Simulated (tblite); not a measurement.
## Geometry relaxation of C$_{10}$H$_{14}$O

- system: C$_{10}$H$_{14}$O, SMILES CCCCOc1ccccc1
- method: GFN2-xTB geometry optimisation, gas phase (tblite 0.8.0)

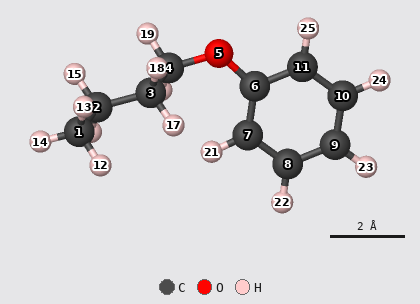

**Figure 1.** The structure as given in the input (ball-and-stick view, seen at a tilt; atoms are numbered from 1 in the order of the input).

The input:
```
{"job": {"xc": "GFN2-xTB", "basis": "xTB", "kind": "relax"}, "charge": 0, "multiplicity": 1}
C      3.883300    -0.514500    -0.823600
C      2.918200    -0.467900     0.352500
C      1.683300     0.344000     0.053200
C      0.719500     0.400000     1.233600
O     -0.420800     1.196400     0.951300
C     -1.523100     0.604000     0.385300
C     -1.607700    -0.707700    -0.071500
C     -2.796300    -1.178200    -0.618900
C     -3.904600    -0.346100    -0.727500
C     -3.828300     0.971500    -0.277000
C     -2.634600     1.440200     0.270500
H      3.391400    -0.967900    -1.694500
H      4.198500     0.497700    -1.085100
H      4.766000    -1.104500    -0.579700
H      3.440000    -0.036000     1.229200
H      2.635400    -1.495800     0.640800
H      1.165100    -0.063800    -0.824000
H      1.951300     1.366900    -0.226200
H      1.228300     0.885300     2.087200
H      0.448600    -0.602600     1.610800
H     -0.772400    -1.388700    -0.012300
H     -2.867000    -2.206200    -0.975600
H     -4.829300    -0.704600    -1.148500
H     -4.688400     1.627600    -0.363600
H     -2.567100     2.475100     0.622500
```

The first line tells a small driver script what to run in tblite; the rest is the geometry in Å.

Hardware: 1 CPU thread, shared host.

Run as:
```bash
OMP_NUM_THREADS=1 python <driver script> task.json out
```

What the program printed:
```
step      E/eV     max force
  0    -887.26366    0.947
  1    -887.29975    0.342
  2    -887.30935    0.220
  3    -887.31816    0.165
  4    -887.32110    0.132
  5    -887.32315    0.084
  6    -887.32420    0.079
  7    -887.32492    0.056
  8    -887.32522    0.034
  9    -887.32522    0.034
 10    -887.32533    0.032
 11    -887.32556    0.026
 12    -887.32564    0.026
 13    -887.32583    0.032
 14    -887.32595    0.024
 15    -887.32609    0.035
 16    -887.32624    0.040
 17    -887.32643    0.035
 18    -887.32665    0.043
 19    -887.32685    0.045
 20    -887.32702    0.041
 21    -887.32718    0.034
 22    -887.32740    0.044
 23    -887.32767    0.044
 24    -887.32792    0.034
 25    -887.32808    0.029
 26    -887.32818    0.025
 27    -887.32829    0.031
 28    -887.32844    0.031
 29    -887.32860    0.021
 30    -887.32873    0.023
 31    -887.32884    0.022
 32    -887.32895    0.026
 33    -887.32908    0.029
 34    -887.32923    0.032
 35    -887.32937    0.031
 36    -887.32951    0.025
 37    -887.32964    0.026
 38    -887.32978    0.025
 39    -887.32990    0.022
 40    -887.33001    0.022
 41    -887.33012    0.022
 42    -887.33021    0.020
 43    -887.33027    0.018
 44    -887.33031    0.015
 45    -887.33035    0.015
 46    -887.33039    0.015
 47    -887.33044    0.019
 48    -887.33048    0.019
 49    -887.33053    0.016
 50    -887.33059    0.017
 51    -887.33066    0.019
 52    -887.33072    0.021
 53    -887.33077    0.020
 54    -887.33082    0.018
 55    -887.33089    0.019
 56    -887.33095    0.023
 57    -887.33102    0.023
 58    -887.33109    0.021
 59    -887.33116    0.022
 60    -887.33124    0.020
 61    -887.33133    0.025
 62    -887.33144    0.025
 63    -887.33157    0.023
 64    -887.33172    0.023
 65    -887.33187    0.031
 66    -887.33203    0.031
 67    -887.33223    0.029
 68    -887.33244    0.028
 69    -887.33263    0.026
 70    -887.33274    0.024
 71    -887.33282    0.021
 72    -887.33291    0.019
 73    -887.33300    0.019
 74    -887.33310    0.020
 75    -887.33319    0.021
 76    -887.33327    0.019
 77    -887.33334    0.017
 78    -887.33340    0.014
 79    -887.33344    0.014
 80    -887.33349    0.016
 81    -887.33355    0.020
 82    -887.33361    0.018
 83    -887.33366    0.013
 84    -887.33369    0.011
 85    -887.33372    0.010
 86    -887.33374    0.010
 87    -887.33375    0.008
 88    -887.33377    0.007
 89    -887.33378    0.009
 90    -887.33379    0.009
 91    -887.33381    0.007
 92    -887.33381    0.006
 93    -887.33382    0.006
 94    -887.33383    0.007
 95    -887.33384    0.007
 96    -887.33384    0.005
 97    -887.33385    0.005
 98    -887.33385    0.004
```

Trajectory as extended XYZ (Å, eV, eV/Å), 9 of the 12 frames kept, from step=0 to step=98:
```
25
Properties=species:S:1:pos:R:3:forces:R:3 step=0 energy=-887.26366
C     3.8833   -0.5145   -0.8236   -0.1330  -0.0330  -0.2500
C     2.9182   -0.4679    0.3525    0.5400  -0.3800   0.6790
C     1.6833    0.3440    0.0532   -0.4460   0.1380  -0.4860
C     0.7195    0.4000    1.2336    0.0860   0.1630   0.5210
O    -0.4208    1.1964    0.9513   -0.0530  -0.5770   0.0660
C    -1.5231    0.6040    0.3853    0.1590   0.2950   0.0560
C    -1.6077   -0.7077   -0.0715   -0.2100  -0.1550  -0.0840
C    -2.7963   -1.1782   -0.6189   -0.2240   0.1650  -0.0440
C    -3.9046   -0.3461   -0.7275    0.2360   0.2560   0.2140
C    -3.8283    0.9715   -0.2770    0.5850  -0.1950   0.0590
C    -2.6346    1.4402    0.2705   -0.6820   0.2730  -0.1170
H     3.3914   -0.9679   -1.6945    0.1890   0.1610   0.2150
H     4.1985    0.4977   -1.0851   -0.0190  -0.1650  -0.0250
H     4.7660   -1.1045   -0.5797   -0.0760   0.0570  -0.0190
H     3.4400   -0.0360    1.2292   -0.2000  -0.1120  -0.3230
H     2.6354   -1.4958    0.6408    0.0300   0.2860  -0.1530
H     1.1651   -0.0638   -0.8240    0.0090  -0.1140   0.1250
H     1.9513    1.3669   -0.2262    0.0680   0.0070   0.1540
H     1.2283    0.8853    2.0872   -0.1850   0.1160  -0.2620
H     0.4486   -0.6026    1.6108   -0.0870   0.1570  -0.3530
H    -0.7724   -1.3887   -0.0123    0.0440   0.0730   0.0260
H    -2.8670   -2.2062   -0.9756    0.1080   0.3120   0.1370
H    -4.8293   -0.7046   -1.1485   -0.0090  -0.1010  -0.0460
H    -4.6884    1.6276   -0.3636    0.1990  -0.1070   0.0490
H    -2.5671    2.4751    0.6225    0.0710  -0.5180  -0.1370
25
Properties=species:S:1:pos:R:3:forces:R:3 step=8 energy=-887.32522
C     3.8811   -0.5154   -0.8234   -0.0080   0.0030   0.0030
C     2.9240   -0.4731    0.3625    0.0010   0.0010  -0.0100
C     1.6735    0.3439    0.0461    0.0030  -0.0050   0.0010
C     0.7178    0.4035    1.2395    0.0040   0.0020   0.0040
O    -0.4360    1.1747    0.9782   -0.0180  -0.0190   0.0040
C    -1.5235    0.6056    0.3870   -0.0310   0.0020  -0.0070
C    -1.6133   -0.7041   -0.0721    0.0020   0.0030   0.0070
C    -2.8003   -1.1666   -0.6186    0.0190   0.0000  -0.0040
C    -3.9036   -0.3420   -0.7243    0.0050   0.0020  -0.0050
C    -3.8130    0.9681   -0.2802   -0.0110   0.0120  -0.0060
C    -2.6383    1.4389    0.2669   -0.0220   0.0110   0.0080
H     3.3971   -0.9618   -1.6895    0.0040   0.0000   0.0080
H     4.1988    0.4902   -1.0906    0.0000  -0.0110   0.0010
H     4.7646   -1.1027   -0.5823   -0.0200   0.0110   0.0000
H     3.4339   -0.0348    1.2235   -0.0160  -0.0050   0.0000
H     2.6341   -1.4915    0.6328    0.0010   0.0050  -0.0020
H     1.1582   -0.0865   -0.8151   -0.0090  -0.0070  -0.0020
H     1.9584    1.3654   -0.2135   -0.0110  -0.0040  -0.0320
H     1.2107    0.9164    2.0713    0.0010  -0.0060   0.0200
H     0.4441   -0.6053    1.5732    0.0190   0.0120   0.0000
H    -0.7725   -1.3768   -0.0101    0.0170  -0.0120  -0.0010
H    -2.8562   -2.1881   -0.9659    0.0150  -0.0070   0.0000
H    -4.8247   -0.7121   -1.1499    0.0230   0.0030   0.0090
H    -4.6683    1.6236   -0.3573    0.0190   0.0100  -0.0010
H    -2.5574    2.4547    0.6209    0.0130  -0.0010   0.0070
25
Properties=species:S:1:pos:R:3:forces:R:3 step=26 energy=-887.32818
C     3.8694   -0.5127   -0.8238   -0.0030  -0.0010  -0.0010
C     2.9039   -0.4694    0.3539    0.0050  -0.0040  -0.0030
C     1.6477    0.3359    0.0338    0.0070  -0.0080  -0.0060
C     0.7218    0.4069    1.2492    0.0050  -0.0070  -0.0040
O    -0.4409    1.1711    1.0153   -0.0020  -0.0100   0.0020
C    -1.5195    0.6043    0.4059   -0.0030  -0.0030   0.0010
C    -1.5988   -0.7026   -0.0639   -0.0040   0.0070   0.0060
C    -2.7800   -1.1639   -0.6238    0.0110   0.0080   0.0020
C    -3.8827   -0.3385   -0.7341    0.0020  -0.0070  -0.0100
C    -3.7990    0.9711   -0.2864   -0.0040  -0.0080  -0.0060
C    -2.6323    1.4389    0.2788   -0.0060  -0.0010   0.0010
H     3.3923   -0.9628   -1.6915    0.0050   0.0050  -0.0040
H     4.1909    0.4915   -1.0908   -0.0100  -0.0040  -0.0040
H     4.7501   -1.0991   -0.5724   -0.0040   0.0010  -0.0050
H     3.4038   -0.0256    1.2180    0.0030  -0.0060  -0.0060
H     2.6161   -1.4881    0.6257    0.0180   0.0000   0.0040
H     1.1185   -0.1194   -0.8060    0.0010   0.0050  -0.0050
H     1.9188    1.3527   -0.2575    0.0000  -0.0080  -0.0020
H     1.2365    0.9222    2.0664   -0.0210   0.0130   0.0040
H     0.4630   -0.6023    1.5925   -0.0090   0.0010   0.0220
H    -0.7561   -1.3738   -0.0010   -0.0090   0.0060   0.0120
H    -2.8309   -2.1841   -0.9778    0.0060   0.0200   0.0080
H    -4.8002   -0.7090   -1.1655    0.0060   0.0000  -0.0140
H    -4.6508    1.6291   -0.3768    0.0010  -0.0010   0.0090
H    -2.5528    2.4519    0.6410    0.0040  -0.0010   0.0000
25
Properties=species:S:1:pos:R:3:forces:R:3 step=35 energy=-887.32937
C     3.8624   -0.5120   -0.8308   -0.0110   0.0010   0.0050
C     2.8973   -0.4738    0.3481    0.0060   0.0010   0.0010
C     1.6335    0.3223    0.0330    0.0220   0.0070  -0.0090
C     0.7207    0.4081    1.2589    0.0210  -0.0010  -0.0140
O    -0.4439    1.1715    1.0323    0.0120  -0.0050  -0.0030
C    -1.5193    0.6068    0.4166    0.0000  -0.0050   0.0130
C    -1.5938   -0.6999   -0.0527   -0.0040   0.0020  -0.0060
C    -2.7678   -1.1591   -0.6281    0.0060  -0.0050   0.0030
C    -3.8706   -0.3352   -0.7483    0.0100  -0.0070  -0.0070
C    -3.7939    0.9715   -0.2906   -0.0050   0.0000  -0.0030
C    -2.6323    1.4399    0.2852   -0.0010  -0.0060  -0.0020
H     3.3899   -0.9627   -1.7010   -0.0040   0.0040   0.0090
H     4.1798    0.4942   -1.0956   -0.0070  -0.0120  -0.0040
H     4.7448   -1.0958   -0.5778   -0.0090   0.0120  -0.0140
H     3.3970   -0.0211    1.2078    0.0040  -0.0140   0.0040
H     2.6218   -1.4944    0.6257    0.0050   0.0070  -0.0020
H     1.0998   -0.1382   -0.8013   -0.0090  -0.0120   0.0270
H     1.9002    1.3364   -0.2701    0.0050   0.0130  -0.0030
H     1.2437    0.9375    2.0618   -0.0040  -0.0070   0.0040
H     0.4663   -0.5961    1.6215   -0.0070   0.0120   0.0060
H    -0.7521   -1.3711    0.0217   -0.0140   0.0030   0.0050
H    -2.8120   -2.1783   -0.9842   -0.0060   0.0010  -0.0050
H    -4.7807   -0.7060   -1.1955    0.0080   0.0120   0.0030
H    -4.6465    1.6281   -0.3791   -0.0090   0.0010  -0.0080
H    -2.5551    2.4516    0.6516   -0.0090  -0.0030  -0.0010
25
Properties=species:S:1:pos:R:3:forces:R:3 step=53 energy=-887.33077
C     3.8423   -0.5086   -0.8446   -0.0050   0.0010   0.0040
C     2.8963   -0.4777    0.3494   -0.0050   0.0040   0.0020
C     1.6260    0.3116    0.0421   -0.0030  -0.0020   0.0060
C     0.7252    0.4148    1.2755    0.0070  -0.0040   0.0030
O    -0.4445    1.1723    1.0513    0.0090  -0.0070   0.0000
C    -1.5176    0.6054    0.4329    0.0040  -0.0020   0.0040
C    -1.5896   -0.7013   -0.0367    0.0050  -0.0010   0.0010
C    -2.7542   -1.1570   -0.6332    0.0070  -0.0050   0.0010
C    -3.8526   -0.3304   -0.7713    0.0090  -0.0050  -0.0080
C    -3.7832    0.9729   -0.3034   -0.0020  -0.0040   0.0010
C    -2.6305    1.4373    0.2929    0.0020   0.0020  -0.0020
H     3.3561   -0.9632   -1.7049    0.0070   0.0010  -0.0010
H     4.1448    0.5004   -1.1150   -0.0020  -0.0030  -0.0090
H     4.7354   -1.0829   -0.6097   -0.0060  -0.0030  -0.0030
H     3.4043   -0.0255    1.2041    0.0010   0.0050  -0.0040
H     2.6284   -1.4998    0.6286    0.0030   0.0050   0.0000
H     1.0841   -0.1690   -0.7753   -0.0090   0.0170   0.0060
H     1.8851    1.3218   -0.2824   -0.0030  -0.0110   0.0040
H     1.2546    0.9573    2.0650   -0.0030  -0.0040   0.0070
H     0.4746   -0.5833    1.6571    0.0030  -0.0010  -0.0030
H    -0.7535   -1.3770    0.0545    0.0040   0.0040   0.0020
H    -2.7927   -2.1746   -0.9942   -0.0110  -0.0020  -0.0010
H    -4.7536   -0.6961   -1.2396   -0.0050   0.0030   0.0010
H    -4.6342    1.6303   -0.4014   -0.0100   0.0020  -0.0060
H    -2.5620    2.4464    0.6673    0.0060   0.0090  -0.0040
25
Properties=species:S:1:pos:R:3:forces:R:3 step=62 energy=-887.33144
C     3.8228   -0.5073   -0.8569   -0.0010  -0.0060   0.0000
C     2.8946   -0.4764    0.3508   -0.0100   0.0160  -0.0070
C     1.6208    0.3109    0.0540   -0.0070   0.0080   0.0090
C     0.7271    0.4124    1.2923    0.0010  -0.0050  -0.0030
O    -0.4457    1.1654    1.0689    0.0040  -0.0100   0.0090
C    -1.5136    0.6001    0.4397    0.0050   0.0010   0.0060
C    -1.5849   -0.7065   -0.0304    0.0070  -0.0010   0.0070
C    -2.7468   -1.1598   -0.6346    0.0090  -0.0010   0.0040
C    -3.8400   -0.3282   -0.7829    0.0020  -0.0090  -0.0120
C    -3.7706    0.9755   -0.3173   -0.0040  -0.0070   0.0010
C    -2.6222    1.4360    0.2896    0.0010   0.0050  -0.0040
H     3.3263   -0.9675   -1.7081    0.0000  -0.0050  -0.0030
H     4.1145    0.5025   -1.1369    0.0030  -0.0080   0.0000
H     4.7220   -1.0762   -0.6343    0.0070  -0.0030   0.0000
H     3.4120   -0.0165    1.1962    0.0000  -0.0070  -0.0090
H     2.6341   -1.4981    0.6398    0.0010   0.0210  -0.0130
H     1.0706   -0.1643   -0.7614    0.0140   0.0020   0.0180
H     1.8790    1.3214   -0.2702   -0.0070  -0.0040   0.0060
H     1.2563    0.9591    2.0797   -0.0060  -0.0120  -0.0060
H     0.4832   -0.5867    1.6763   -0.0080   0.0060  -0.0050
H    -0.7492   -1.3814    0.0679   -0.0050  -0.0120   0.0030
H    -2.7915   -2.1782   -0.9929    0.0130   0.0030   0.0010
H    -4.7385   -0.6899   -1.2583   -0.0140  -0.0080  -0.0050
H    -4.6197    1.6334   -0.4265   -0.0040   0.0170   0.0030
H    -2.5519    2.4446    0.6646    0.0000   0.0170  -0.0030
25
Properties=species:S:1:pos:R:3:forces:R:3 step=71 energy=-887.33282
C     3.7834   -0.5076   -0.8880   -0.0010   0.0000   0.0030
C     2.8915   -0.4633    0.3468   -0.0120   0.0050  -0.0050
C     1.6072    0.3179    0.0826   -0.0080   0.0030  -0.0010
C     0.7273    0.4030    1.3321    0.0010  -0.0010  -0.0100
O    -0.4517    1.1499    1.1196    0.0040  -0.0080  -0.0030
C    -1.5053    0.5917    0.4602    0.0020   0.0010   0.0030
C    -1.5757   -0.7157   -0.0086    0.0000   0.0000   0.0070
C    -2.7274   -1.1621   -0.6368    0.0040  -0.0030   0.0070
C    -3.8130   -0.3252   -0.8110    0.0030  -0.0060   0.0070
C    -3.7433    0.9803   -0.3493    0.0040  -0.0020  -0.0010
C    -2.6033    1.4354    0.2778    0.0000   0.0030   0.0040
H     3.2672   -0.9855   -1.7178   -0.0070   0.0030   0.0060
H     4.0603    0.4992   -1.1921    0.0020  -0.0010  -0.0040
H     4.6929   -1.0668   -0.6827    0.0040  -0.0020   0.0040
H     3.4350    0.0041    1.1714   -0.0080  -0.0110  -0.0070
H     2.6393   -1.4823    0.6505    0.0080   0.0060   0.0070
H     1.0456   -0.1564   -0.7252    0.0160   0.0050  -0.0080
H     1.8509    1.3330   -0.2382   -0.0050  -0.0030   0.0040
H     1.2576    0.9485    2.1192   -0.0040  -0.0140  -0.0060
H     0.4907   -0.6000    1.7110    0.0050   0.0080  -0.0090
H    -0.7502   -1.4007    0.1081    0.0010   0.0090   0.0190
H    -2.7677   -2.1824   -0.9902   -0.0060   0.0030  -0.0100
H    -4.7059   -0.6848   -1.2993    0.0030   0.0010  -0.0050
H    -4.5836    1.6467   -0.4761   -0.0030  -0.0020  -0.0100
H    -2.5328    2.4470    0.6450   -0.0010   0.0070   0.0080
25
Properties=species:S:1:pos:R:3:forces:R:3 step=89 energy=-887.33378
C     3.7528   -0.5086   -0.9094   -0.0020  -0.0010   0.0010
C     2.8864   -0.4517    0.3426   -0.0040   0.0040   0.0020
C     1.5965    0.3249    0.0946   -0.0030   0.0030   0.0040
C     0.7273    0.3928    1.3522    0.0030  -0.0010   0.0010
O    -0.4559    1.1382    1.1591    0.0020  -0.0090  -0.0020
C    -1.5036    0.5865    0.4848    0.0020  -0.0010  -0.0040
C    -1.5725   -0.7230    0.0215   -0.0010  -0.0020   0.0020
C    -2.7111   -1.1654   -0.6323    0.0000   0.0010   0.0000
C    -3.7867   -0.3221   -0.8344   -0.0010   0.0010   0.0050
C    -3.7206    0.9839   -0.3736    0.0020   0.0030  -0.0020
C    -2.5925    1.4360    0.2775    0.0000  -0.0020   0.0010
H     3.2185   -0.9982   -1.7205    0.0010  -0.0010  -0.0030
H     4.0195    0.4949   -1.2330    0.0030  -0.0020   0.0000
H     4.6682   -1.0627   -0.7170    0.0020  -0.0010   0.0020
H     3.4445    0.0249    1.1516    0.0030   0.0010   0.0000
H     2.6431   -1.4674    0.6641   -0.0010   0.0020  -0.0060
H     1.0327   -0.1449   -0.7143    0.0030   0.0030   0.0020
H     1.8324    1.3444   -0.2177   -0.0030  -0.0010  -0.0020
H     1.2632    0.9284    2.1416   -0.0020   0.0030  -0.0010
H     0.4988   -0.6156    1.7208   -0.0010   0.0030   0.0000
H    -0.7545   -1.4118    0.1639    0.0010   0.0010   0.0010
H    -2.7489   -2.1853   -0.9871   -0.0030  -0.0010   0.0020
H    -4.6694   -0.6768   -1.3445    0.0030   0.0010  -0.0040
H    -4.5542    1.6538   -0.5241   -0.0010   0.0020  -0.0010
H    -2.5249    2.4489    0.6425   -0.0010  -0.0030   0.0030
25
Properties=species:S:1:pos:R:3:forces:R:3 step=98 energy=-887.33385
C     3.7503   -0.5089   -0.9117    0.0000   0.0000   0.0000
C     2.8857   -0.4495    0.3414   -0.0030   0.0010   0.0020
C     1.5953    0.3269    0.0957   -0.0030   0.0010   0.0000
C     0.7277    0.3924    1.3545    0.0010   0.0000   0.0000
O    -0.4567    1.1359    1.1631    0.0010  -0.0030   0.0010
C    -1.5035    0.5845    0.4872    0.0000   0.0000   0.0010
C    -1.5726   -0.7252    0.0247   -0.0020   0.0000   0.0030
C    -2.7105   -1.1663   -0.6310    0.0000   0.0000  -0.0030
C    -3.7837   -0.3210   -0.8379   -0.0010   0.0010   0.0000
C    -3.7179    0.9848   -0.3768    0.0010  -0.0010  -0.0010
C    -2.5915    1.4348    0.2786   -0.0010   0.0000   0.0020
H     3.2154   -0.9998   -1.7217   -0.0010   0.0000  -0.0020
H     4.0174    0.4938   -1.2371    0.0030   0.0000  -0.0010
H     4.6654   -1.0634   -0.7188    0.0030   0.0000   0.0000
H     3.4460    0.0272    1.1487    0.0000   0.0000   0.0020
H     2.6420   -1.4648    0.6635    0.0010  -0.0010  -0.0010
H     1.0311   -0.1432   -0.7127   -0.0010   0.0010  -0.0010
H     1.8291    1.3466   -0.2169    0.0010   0.0000   0.0020
H     1.2631    0.9289    2.1436    0.0010   0.0010  -0.0010
H     0.5013   -0.6165    1.7228    0.0010   0.0030   0.0000
H    -0.7553   -1.4143    0.1698   -0.0020  -0.0010   0.0000
H    -2.7502   -2.1869   -0.9837    0.0000  -0.0010  -0.0010
H    -4.6639   -0.6743   -1.3532   -0.0020   0.0000   0.0010
H    -4.5503    1.6559   -0.5295    0.0010  -0.0010  -0.0010
H    -2.5245    2.4467    0.6463    0.0010   0.0000   0.0000
```

Key numbers:

| quantity | value |
| --- | --- |
| outcome | converged |
| total energy | −887.3339 eV |
| wall time | 1.3 s |
| peak memory | 0.19 GiB |

Hardware: one thread of Arm Neoverse N1. The machine was shared with other jobs.
